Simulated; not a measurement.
# States layer by layer in 1T-MgI₂ monolayer

The density of states of 1T-MgI₂ monolayer, projected onto the atoms of each layer (PBE-D3(BJ), 12 × 12 k-points in the plane). Symbols along the top name the layers, the dashed line is the valence edge. The brightest or darkest 1 % of values share one colour.

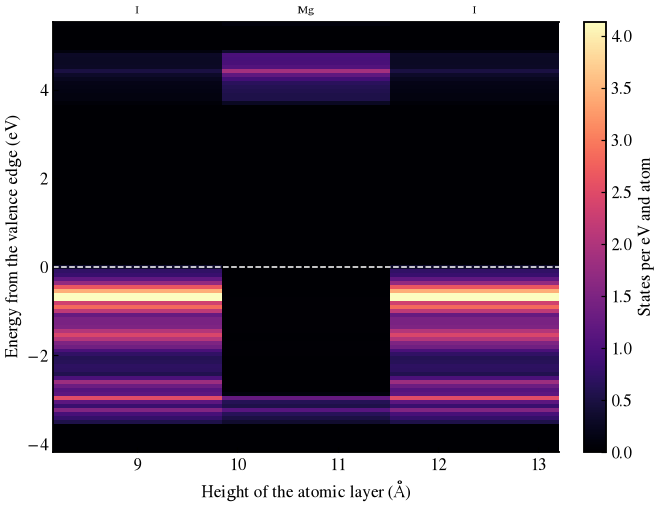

On this mesh of k-points the gap is 3.64 eV, and no layer has states in it. In the top 1 eV of the valence band the I layers at 9.0 and 12.4 Å have the most states per atom (2.33 per eV), in the lowest 1 eV of the conduction band the Mg layer at 10.7 Å (0.77). Only some of the empty bands were computed, so the map stops below the last of them and may lack states near its top. Spin–orbit coupling is left out. Whether such a sheet can be made isn't tested here.

Cost of the run (SCF, bands and DOS, PBE-D3(BJ), MgI2, 3 atoms, k-mesh 12×12×1, cutoff 420 eV): 14 s of wall time on 2 threads of Arm Neoverse V2, shared host.
